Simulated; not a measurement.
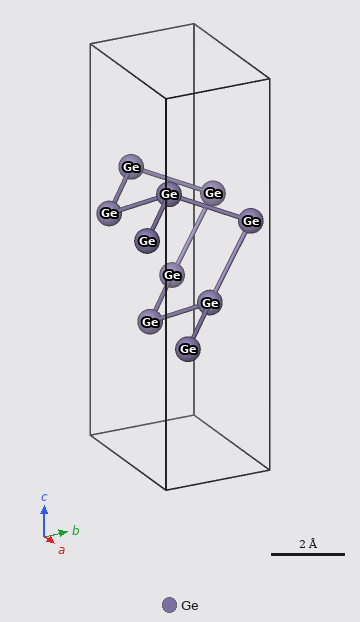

The starting structure (ball-and-stick view of the 2 × 1 repeat of the cell, with the vacuum cut short, seen slightly off an axis). An atom can appear more than once, as a periodic image. Near neighbours in the periodic cell (some may lie outside the picture): Ge has 4 Ge at 2.48 to 2.51 Å; Ge has 3 Ge at 2.48 Å.

## Run report: Ge, geometry relaxation (part 1 of 2)

- system: Ge (slab, 4 atoms in the cell)
- method: DFT PBE+D3(BJ), scalar-relativistic, plane waves, PAW, PAW set soft_1, no spin polarisation

The input holds or restrains some coordinates. Forces given for the steps count only the free coordinates.

### Log
```
Engine: dft, aarch64-unknown-linux-gnu
Pseudopotentials: kind: paw
Pseudopotential: Ge, paw, valence charge 14, recommended cutoff 420 eV (normal), [file]
Functional definition: PBE
  parameter kappa = 0.804
  parameter beta = 0.06672455060314922
  exchange = pbe_x(kappa = kappa, mu = beta*pi^2/3)
  correlation = pbe_c(beta = beta)
Crystal: 4 atoms, lattice volume = 264.424 Å³
Basis set: ecut = 420 eV, 5223 PW (Γ), exchange–correlation on 54×54×256 points (8 copies of the dense FFT grid, shifted against one another)
Bands: 34, of which v1, the nominal top of the filled ones, is band 28 counted from 1 (27 counted from 0)
Symmetry: 2 space group operations
k-points: 25 of 81 (time reversal used)
Non-local potential: Ge, projectors of the file, l = 0: 2, l = 1: 2, l = 2: 3, l = 3: 1
PAW form: soft (Blöchl's): semilocal exchange-correlation on the pseudo side does not see the compensation charge
PAW one-centre angular grid: Ge, 590 points (default); XC on 64 Gauss nodes
Initial density: superposition of atomic densities (neutral atoms: chi_scale 0, normalization atom)
Initial wavefunctions: pseudopotential atomic-orbital guess
Functional: x = pbe(κ = 0.804, μ = 0.2195149727645171), c = pbe(β = 0.06672455060314922)
iter 1 solved again at ethr=1.80e-3 eV; its pass at ethr=3.10e-3 eV (dr2=1.01e0 eV) is discarded
SCF iter   1: F=—  HF=-17179.529410 eV  |F-HF|=—  |Δ(HF+E_count)|=         —  Δρ=1.74e-2  dr2=1.02e0  ethr=1.80e-3  p=0.000 e·Å  D=3.99e-7 V/Å  ΔV_dip=-0.00 eV  dr2_dipole=2.25e-9  V_vac-E_F(+/−)=5.88/5.88 eV  ⟨swp⟩=1.0  Hψ=4699  notcnv=0
efield: sawtooth ramp at fractional position 0.8231 (placed from the atoms, in the widest stretch of the axis that holds none; the zero of the levels goes with the place), width 0.0400; the density the first Hamiltonian is built on has a dipole p = 0.000 e·Å; the dipole correction subtracts the counter field D = 3.99e-7 V/Å, which shifts the + side's vacuum level by -0.00 eV against the − side's; the planar-averaged density in the ramp window peaks in size at 9.0e-7 e/Å³
preconditioner: auto → LDOS  [insulator: Δε(μ)=0.145 eV  Ē_g=22.017 eV  σ=0.100 eV  W_gap=0.69  n_scr=54 (ndim 8)  ℏωp=17.1 eV  f_vac=0.599  D(μ)=0.40/eV (n_scr^D=2)  ε∞_Penn≈1.6  β→1.0]
SCF iter   2: F=—  HF=-17179.412674 eV  |F-HF|=—  |Δ(HF+E_count)|=   1.17e-1  Δρ=5.00e-3  dr2=2.52e-1  ethr=1.80e-3  p=0.000 e·Å  D=1.87e-4 V/Å  ΔV_dip=-0.00 eV  dr2_dipole=2.61e-6  V_vac-E_F(+/−)=4.36/4.37 eV  ⟨swp⟩=4.1  Hψ=1807  notcnv=0  defer=19
SCF iter   3: F=—  HF=-17179.380130 eV  |F-HF|=—  |Δ(HF+E_count)|=   3.25e-2  Δρ=2.29e-3  dr2=7.97e-2  ethr=4.51e-4  p=-0.000 e·Å  D=-2.42e-4 V/Å  ΔV_dip=0.00 eV  dr2_dipole=1.00e-5  V_vac-E_F(+/−)=4.85/4.85 eV  ⟨swp⟩=3.3  Hψ=1379  notcnv=0  defer=38
SCF iter   4: F=—  HF=-17179.365606 eV  |F-HF|=—  |Δ(HF+E_count)|=   1.45e-2  Δρ=6.78e-4  dr2=4.41e-3  ethr=1.42e-4  p=0.000 e·Å  D=4.80e-5 V/Å  ΔV_dip=-0.00 eV  dr2_dipole=1.41e-6  V_vac-E_F(+/−)=4.74/4.74 eV  ⟨swp⟩=2.0  Hψ=1084  notcnv=0  defer=37
SCF iter   5: F=—  HF=-17179.364622 eV  |F-HF|=—  |Δ(HF+E_count)|=   9.84e-4  Δρ=1.19e-4  dr2=2.07e-4  ethr=7.87e-6  p=-0.000 e·Å  D=-9.12e-5 V/Å  ΔV_dip=0.00 eV  dr2_dipole=1.92e-6  V_vac-E_F(+/−)=4.70/4.70 eV  ⟨swp⟩=2.7  Hψ=1376  notcnv=0  defer=36
SCF iter   6: F=—  HF=-17179.364578 eV  |F-HF|=—  |Δ(HF+E_count)|=   4.48e-5  Δρ=2.95e-5  dr2=7.62e-6  ethr=3.69e-7  p=0.000 e·Å  D=9.97e-5 V/Å  ΔV_dip=-0.00 eV  dr2_dipole=2.13e-6  V_vac-E_F(+/−)=4.68/4.68 eV  ⟨swp⟩=2.3  Hψ=1061  notcnv=0  defer=36
SCF iter   7: F=—  HF=-17179.364577 eV  |F-HF|=—  |Δ(HF+E_count)|=   7.92e-7  Δρ=9.39e-6  dr2=1.32e-6  ethr=1.36e-8  p=-0.000 e·Å  D=-4.64e-5 V/Å  ΔV_dip=0.00 eV  dr2_dipole=5.40e-7  V_vac-E_F(+/−)=4.68/4.68 eV  ⟨swp⟩=2.0  Hψ=1516  notcnv=0  defer=36
SCF iter   8: F=-17179.364577 eV  HF=-17179.364577 eV  |F-HF|=3.46e-8  |Δ(HF+E_count)|=   7.78e-8  Δρ=3.38e-6  dr2=5.95e-8  ethr=4.02e-10  p=0.000 e·Å  D=1.11e-5 V/Å  ΔV_dip=-0.00 eV  dr2_dipole=1.28e-8  V_vac-E_F(+/−)=4.68/4.68 eV  ⟨swp⟩=16.2  Hψ=6680  notcnv=0
SCF 1 converged in 8 iterations: F = -17179.364577 eV  dr2 = 5.95e-8
  greatest PAW one-centre occupation: 0.998 electrons in one spin orbital (limit 2), on the Ge atom at site 1 (counted from 0), in its partial waves of l = 2
relax step   1: F+E_penalty+E_count = -17179.36457680 eV  Δ(F+E_penalty+E_count) = +0.000e0 eV  max|allowed force component| = 1.230e-1 eV/Å  Δτ_max = 0.0000 Å  (8 SCF iters, dr2 threshold 2.25e-7 eV, accepted)
Initial density: handed on by an earlier stage of this run
Initial wavefunctions: those handed on with the density
iter 1 solved again at ethr=2.13e-6 eV; its pass at ethr=3.10e-3 eV (dr2=1.19e-3 eV) is discarded
SCF iter   1: F=—  HF=-17179.366477 eV  |F-HF|=—  |Δ(HF+E_count)|=         —  Δρ=7.30e-4  dr2=1.23e-3  ethr=2.13e-6  p=0.000 e·Å  D=1.08e-5 V/Å  ΔV_dip=-0.00 eV  dr2_dipole=8.18e-5  V_vac-E_F(+/−)=4.68/4.68 eV  ⟨swp⟩=2.0  Hψ=2600  notcnv=0  defer=37
efield: sawtooth ramp at fractional position 0.8231 (handed on by an earlier solve), width 0.0400; the density the first Hamiltonian is built on has a dipole p = 0.000 e·Å; the dipole correction subtracts the counter field D = 1.08e-5 V/Å, which shifts the + side's vacuum level by -0.00 eV against the − side's; the planar-averaged density in the ramp window peaks in size at 5.0e-7 e/Å³
preconditioner: auto → LDOS  [insulator: Δε(μ)=0.141 eV  Ē_g=22.002 eV  σ=0.100 eV  W_gap=0.66  n_scr=54 (ndim 8)  ℏωp=17.1 eV  f_vac=0.612  D(μ)=0.59/eV (n_scr^D=2)  ε∞_Penn≈1.6  β→1.0]
SCF iter   2: F=—  HF=-17179.366722 eV  |F-HF|=—  |Δ(HF+E_count)|=   2.45e-4  Δρ=4.07e-4  dr2=2.37e-3  ethr=2.13e-6  p=-0.002 e·Å  D=-1.41e-3 V/Å  ΔV_dip=0.03 eV  dr2_dipole=3.92e-4  V_vac-E_F(+/−)=4.70/4.67 eV  ⟨swp⟩=2.0  Hψ=1515  notcnv=0  defer=37
SCF iter   3: F=—  HF=-17179.366323 eV  |F-HF|=—  |Δ(HF+E_count)|=   3.99e-4  Δρ=8.81e-5  dr2=8.41e-5  ethr=2.13e-6  p=0.000 e·Å  D=2.22e-4 V/Å  ΔV_dip=-0.00 eV  dr2_dipole=2.46e-5  V_vac-E_F(+/−)=4.67/4.67 eV  ⟨swp⟩=2.5  Hψ=1253  notcnv=0  defer=37
SCF iter   4: F=—  HF=-17179.366294 eV  |F-HF|=—  |Δ(HF+E_count)|=   2.95e-5  Δρ=2.52e-5  dr2=7.14e-6  ethr=1.50e-7  p=-0.000 e·Å  D=-1.14e-4 V/Å  ΔV_dip=0.00 eV  dr2_dipole=1.26e-6  V_vac-E_F(+/−)=4.67/4.67 eV  ⟨swp⟩=1.8  Hψ=845  notcnv=0  defer=37
SCF iter   5: F=—  HF=-17179.366293 eV  |F-HF|=—  |Δ(HF+E_count)|=   8.02e-7  Δρ=8.62e-6  dr2=1.04e-6  ethr=1.28e-8  p=0.000 e·Å  D=9.43e-6 V/Å  ΔV_dip=-0.00 eV  dr2_dipole=3.57e-7  V_vac-E_F(+/−)=4.67/4.67 eV  ⟨swp⟩=2.0  Hψ=968  notcnv=0  defer=37
SCF iter   6: F=-17179.366293 eV  HF=-17179.366293 eV  |F-HF|=3.44e-8  |Δ(HF+E_count)|=   3.06e-8  Δρ=2.73e-6  dr2=4.99e-8  ethr=1.69e-9  p=-0.000 e·Å  D=-1.73e-5 V/Å  ΔV_dip=0.00 eV  dr2_dipole=1.44e-8  V_vac-E_F(+/−)=4.67/4.67 eV  ⟨swp⟩=16.0  Hψ=6494  notcnv=0
SCF 2 converged in 6 iterations: F = -17179.366293 eV  dr2 = 4.99e-8
  greatest PAW one-centre occupation: 0.998 electrons in one spin orbital (limit 2), on the Ge atom at site 2 (counted from 0), in its partial waves of l = 2
relax step   2: F+E_penalty+E_count = -17179.36629271 eV  Δ(F+E_penalty+E_count) = -1.716e-3 eV  max|allowed force component| = 5.473e-2 eV/Å  Δτ_max = 0.0202 Å  (6 SCF iters, dr2 threshold 9.46e-7 eV, accepted)
SCF iter   1: F=—  HF=-17179.366710 eV  |F-HF|=—  |Δ(HF+E_count)|=         —  Δρ=6.02e-4  dr2=7.96e-4  ethr=1.57e-5  p=-0.000 e·Å  D=-1.73e-5 V/Å  ΔV_dip=0.00 eV  dr2_dipole=5.31e-5  V_vac-E_F(+/−)=4.65/4.65 eV  ⟨swp⟩=2.3  Hψ=1574  notcnv=0  defer=38
efield: sawtooth ramp at fractional position 0.8231 (handed on by an earlier solve), width 0.0400; the density the first Hamiltonian is built on has a dipole p = -0.000 e·Å; the dipole correction subtracts the counter field D = -1.73e-5 V/Å, which shifts the + side's vacuum level by +0.00 eV against the − side's; the planar-averaged density in the ramp window peaks in size at 3.9e-7 e/Å³
preconditioner: auto → LDOS  [insulator: Δε(μ)=0.168 eV  Ē_g=22.015 eV  σ=0.100 eV  W_gap=0.75  n_scr=54 (ndim 8)  ℏωp=17.1 eV  f_vac=0.613  D(μ)=0.47/eV (n_scr^D=2)  ε∞_Penn≈1.6  β→1.0]
SCF iter   2: F=—  HF=-17179.366785 eV  |F-HF|=—  |Δ(HF+E_count)|=   7.50e-5  Δρ=2.63e-4  dr2=9.97e-4  ethr=1.42e-6  p=0.001 e·Å  D=9.54e-4 V/Å  ΔV_dip=-0.02 eV  dr2_dipole=1.86e-4  V_vac-E_F(+/−)=4.66/4.68 eV  ⟨swp⟩=2.0  Hψ=1751  notcnv=0  defer=38
SCF iter   3: F=—  HF=-17179.366638 eV  |F-HF|=—  |Δ(HF+E_count)|=   1.47e-4  Δρ=7.50e-5  dr2=1.35e-4  ethr=1.42e-6  p=-0.001 e·Å  D=-3.70e-4 V/Å  ΔV_dip=0.01 eV  dr2_dipole=4.08e-5  V_vac-E_F(+/−)=4.66/4.66 eV  ⟨swp⟩=2.0  Hψ=974  notcnv=0  defer=38
SCF iter   4: F=—  HF=-17179.366613 eV  |F-HF|=—  |Δ(HF+E_count)|=   2.56e-5  Δρ=2.30e-5  dr2=5.51e-6  ethr=2.40e-7  p=0.000 e·Å  D=1.05e-5 V/Å  ΔV_dip=-0.00 eV  dr2_dipole=7.94e-9  V_vac-E_F(+/−)=4.66/4.66 eV  ⟨swp⟩=1.9  Hψ=861  notcnv=0  defer=38
SCF iter   5: F=—  HF=-17179.366612 eV  |F-HF|=—  |Δ(HF+E_count)|=   1.30e-6  Δρ=4.94e-6  dr2=4.07e-7  ethr=9.83e-9  p=0.000 e·Å  D=2.43e-6 V/Å  ΔV_dip=-0.00 eV  dr2_dipole=1.57e-7  V_vac-E_F(+/−)=4.66/4.66 eV  ⟨swp⟩=2.0  Hψ=991  notcnv=0  defer=38
SCF iter   6: F=-17179.366612 eV  HF=-17179.366612 eV  |F-HF|=5.90e-9  |Δ(HF+E_count)|=   4.97e-9  Δρ=1.72e-6  dr2=7.54e-9  ethr=3.34e-10  p=0.000 e·Å  D=2.43e-5 V/Å  ΔV_dip=-0.00 eV  dr2_dipole=1.12e-12  V_vac-E_F(+/−)=4.66/4.66 eV  ⟨swp⟩=15.8  Hψ=6484  notcnv=0
SCF 3 converged in 6 iterations: F = -17179.366612 eV  dr2 = 7.54e-9
relax step   3: F+E_penalty+E_count = -17179.36661156 eV  Δ(F+E_penalty+E_count) = -3.189e-4 eV  max|allowed force component| = 3.296e-2 eV/Å  Δτ_max = 0.0173 Å  (6 SCF iters, dr2 threshold 1.87e-7 eV, accepted)
SCF iter   1: F=—  HF=-17179.366835 eV  |F-HF|=—  |Δ(HF+E_count)|=         —  Δρ=2.47e-4  dr2=1.31e-4  ethr=2.55e-6  p=0.000 e·Å  D=2.43e-5 V/Å  ΔV_dip=-0.00 eV  dr2_dipole=1.29e-5  V_vac-E_F(+/−)=4.67/4.67 eV  ⟨swp⟩=2.0  Hψ=1563  notcnv=0  defer=37
efield: sawtooth ramp at fractional position 0.8231 (handed on by an earlier solve), width 0.0400; the density the first Hamiltonian is built on has a dipole p = 0.000 e·Å; the dipole correction subtracts the counter field D = 2.43e-5 V/Å, which shifts the + side's vacuum level by -0.00 eV against the − side's; the planar-averaged density in the ramp window peaks in size at 3.9e-7 e/Å³
preconditioner: auto → LDOS  [insulator: Δε(μ)=0.166 eV  Ē_g=22.010 eV  σ=0.100 eV  W_gap=0.73  n_scr=54 (ndim 8)  ℏωp=17.1 eV  f_vac=0.613  D(μ)=0.51/eV (n_scr^D=2)  ε∞_Penn≈1.6  β→1.0]
SCF iter   2: F=—  HF=-17179.366832 eV  |F-HF|=—  |Δ(HF+E_count)|=   3.70e-6  Δρ=1.05e-4  dr2=1.94e-4  ethr=2.33e-7  p=-0.001 e·Å  D=-5.07e-4 V/Å  ΔV_dip=0.01 eV  dr2_dipole=5.43e-5  V_vac-E_F(+/−)=4.67/4.66 eV  ⟨swp⟩=2.0  Hψ=1751  notcnv=0  defer=37
SCF iter   3: F=—  HF=-17179.366809 eV  |F-HF|=—  |Δ(HF+E_count)|=   2.29e-5  Δρ=3.51e-5  dr2=3.62e-5  ethr=2.33e-7  p=0.000 e·Å  D=2.33e-4 V/Å  ΔV_dip=-0.00 eV  dr2_dipole=1.39e-5  V_vac-E_F(+/−)=4.67/4.67 eV  ⟨swp⟩=2.0  Hψ=945  notcnv=0  defer=37
SCF iter   4: F=—  HF=-17179.366806 eV  |F-HF|=—  |Δ(HF+E_count)|=   3.01e-6  Δρ=1.21e-5  dr2=1.91e-6  ethr=6.46e-8  p=0.000 e·Å  D=2.75e-5 V/Å  ΔV_dip=-0.00 eV  dr2_dipole=1.45e-7  V_vac-E_F(+/−)=4.67/4.67 eV  ⟨swp⟩=1.1  Hψ=816  notcnv=0  defer=37
SCF iter   5: F=-17179.366805 eV  HF=-17179.366805 eV  |F-HF|=1.50e-7  |Δ(HF+E_count)|=   3.87e-7  Δρ=2.64e-6  dr2=1.22e-7  ethr=3.84e-10  p=0.000 e·Å  D=9.71e-6 V/Å  ΔV_dip=-0.00 eV  dr2_dipole=4.97e-8  V_vac-E_F(+/−)=4.67/4.67 eV  ⟨swp⟩=13.6  Hψ=6476  notcnv=0
SCF 4 converged in 5 iterations: F = -17179.366805 eV  dr2 = 1.22e-7
relax step   4: F+E_penalty+E_count = -17179.36680506 eV  Δ(F+E_penalty+E_count) = -1.935e-4 eV  max|allowed force component| = 1.788e-3 eV/Å  Δτ_max = 0.0070 Å  (5 SCF iters, dr2 threshold 2.15e-7 eV, accepted)
iter 1 solved again at ethr=2.17e-10 eV; its pass at ethr=3.10e-3 eV (dr2=1.21e-7 eV) is discarded
SCF iter   1: F=—  HF=-17179.366857 eV  |F-HF|=—  |Δ(HF+E_count)|=         —  Δρ=2.60e-6  dr2=1.21e-7  ethr=2.17e-10  p=0.000 e·Å  D=9.71e-6 V/Å  ΔV_dip=-0.00 eV  dr2_dipole=4.94e-8  V_vac-E_F(+/−)=4.67/4.67 eV  ⟨swp⟩=1.0  Hψ=2300  notcnv=0
efield: sawtooth ramp at fractional position 0.8231 (handed on by an earlier solve), width 0.0400; the density the first Hamiltonian is built on has a dipole p = 0.000 e·Å; the dipole correction subtracts the counter field D = 9.71e-6 V/Å, which shifts the + side's vacuum level by -0.00 eV against the − side's; the planar-averaged density in the ramp window peaks in size at 4.0e-7 e/Å³
preconditioner: auto → LDOS  [insulator: Δε(μ)=0.166 eV  Ē_g=22.009 eV  σ=0.100 eV  W_gap=0.73  n_scr=54 (ndim 8)  ℏωp=17.1 eV  f_vac=0.613  D(μ)=0.51/eV (n_scr^D=2)  ε∞_Penn≈1.6  β→1.0]
SCF iter   2: F=—  HF=-17179.366805 eV  |F-HF|=—  |Δ(HF+E_count)|=   5.13e-5  Δρ=3.34e-6  dr2=3.91e-7  ethr=2.17e-10  p=-0.000 e·Å  D=-2.90e-5 V/Å  ΔV_dip=0.00 eV  dr2_dipole=1.76e-7  V_vac-E_F(+/−)=4.67/4.67 eV  ⟨swp⟩=2.9  Hψ=1465  notcnv=0
SCF iter   3: F=-17179.366805 eV  HF=-17179.366805 eV  |F-HF|=3.47e-9  |Δ(HF+E_count)|=   2.97e-8  Δρ=4.15e-7  dr2=2.91e-9  ethr=1.61e-11  p=0.000 e·Å  D=2.75e-7 V/Å  ΔV_dip=-0.00 eV  dr2_dipole=1.05e-9  V_vac-E_F(+/−)=4.67/4.67 eV  ⟨swp⟩=8.2  Hψ=5358  notcnv=0
SCF 5 converged in 3 iterations: F = -17179.366805 eV  dr2 = 2.91e-9
relax step   5: F+E_penalty+E_count = -17179.36680521 eV  Δ(F+E_penalty+E_count) = -1.469e-7 eV  max|allowed force component| = 1.806e-3 eV/Å  Δτ_max = 0.0000 Å  (3 SCF iters, accepted)
```

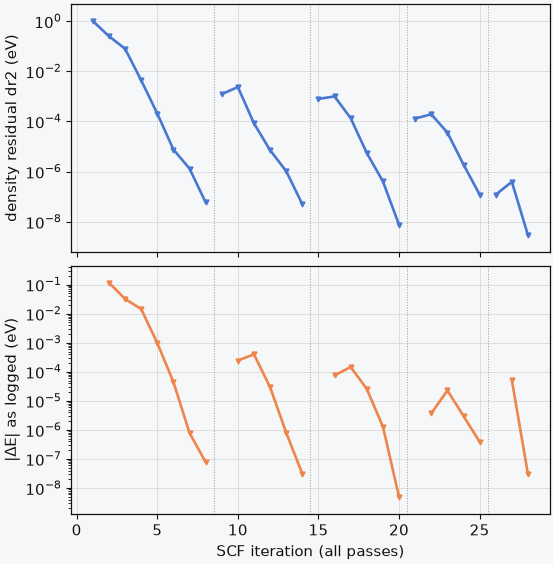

Convergence of the self-consistent field: density residual dr2 and size of the energy change against the SCF iteration. The dotted lines part the SCF passes of the relaxation: geometry steps, rejected trials and re-solves on a re-selected basis. The 5 passes take 3 to 8 iterations each, 28 in all.

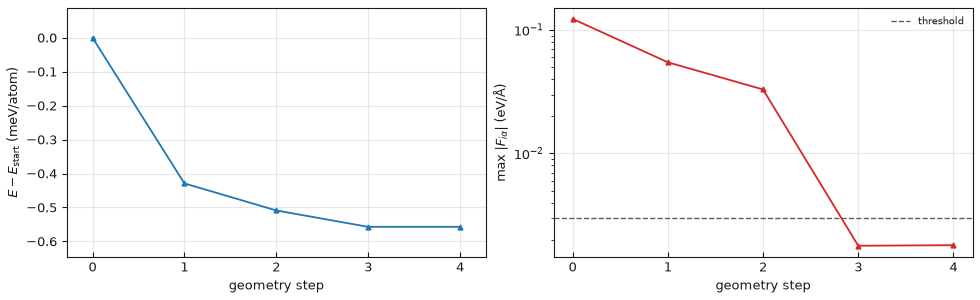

Progress of the restrained relaxation, step by step (the first geometry is step 0 here and step 1 in the log).

The PBE+D3(BJ) relaxation behind this (4 atoms in its input) took 81 s (wall time) on one thread of Arm Neoverse V2, with a peak memory of 0.5 GiB. Launch command: `dft run input.yaml --threads 1 --pin off --max-ram 3072MiB --backend cpu --events-out ev --progress --plain --runs-dir out`. The host was shared with other jobs. The program was a development build.
